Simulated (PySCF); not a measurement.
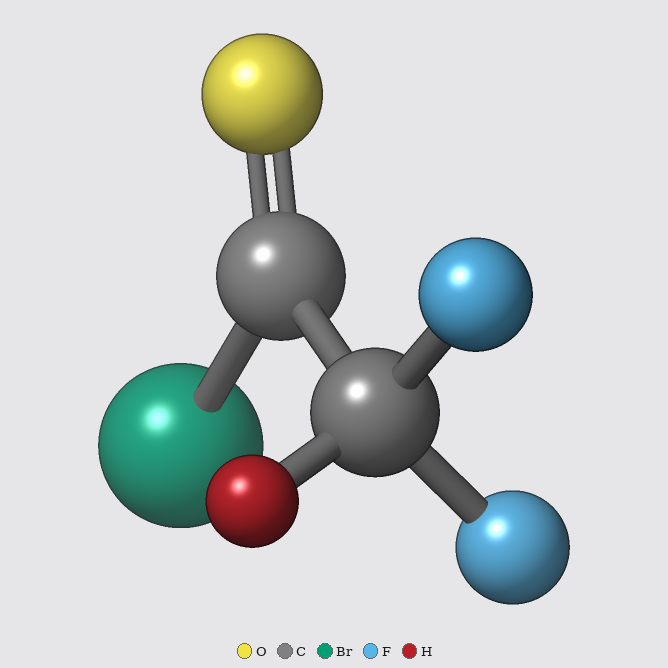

The computed structure is the end point of a GFN2-xTB optimisation. No frequency run is at hand to confirm it as a minimum. Method: B3LYP/def2-SVPD, gas phase (PySCF 2.14.0). Excitations: vertical, linear response.

Predict the main results.

The species is C2HBrF2O (`O=C(Br)C(F)F`).
- dipole moment: 1.87 D
- HOMO energy (Kohn–Sham orbital): −8.72 eV
- LUMO energy (Kohn–Sham orbital): −2.57 eV
- HOMO–LUMO gap: 6.15 eV
- mean static polarisability: 52.5 bohr³
- lowest vertical singlet excitation: 4.59 eV
- its oscillator strength: 0.000
- brightest of the 8 lowest singlets: 7.63 eV
- its oscillator strength: 0.20

The geometry is semi-empirical. Around Br such bond lengths and angles can be off by a tenth of an ångström or more and by several degrees, and values that hang on the shape move with them.

Time and hardware: the TDDFT B3LYP/def2-SVPD run behind this (7 atoms in its input) needed 41 s of wall time on one thread (processor not recorded).
